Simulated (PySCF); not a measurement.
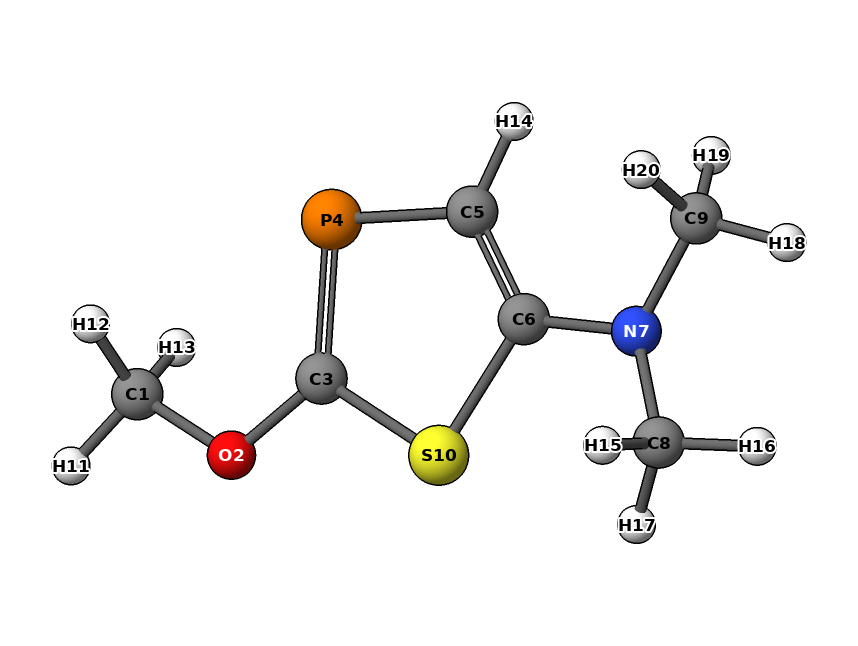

The questions are on isotropic NMR shieldings of the H atoms. The computed structure is the end point of a GFN2-xTB optimisation. No frequency run is at hand to confirm it as a minimum. Properties computed with GIAO PBE0/pcSseg-1 NMR shielding, non-relativistic, gas phase (PySCF 2.14.0).

List the isotropic NMR shieldings of the H atoms.

```csv
atom,σ (ppm)
H11,27.34
H12,27.89
H13,27.89
H14,26.27
H15,28.77
H16,28.97
H17,28.41
H18,29.07
H19,28.40
H20,29.04
```

The geometry is semi-empirical. Around P such bond lengths and angles can be off by a tenth of an ångström or more and by several degrees, and values that hang on the shape move with them.

The PBE0/pcSseg-1 NMR shielding run behind this (20 atoms in its input) needed 51 s of wall time on one thread of Arm Neoverse V2, with a peak memory of 1.1 GiB. The host was shared with other jobs.
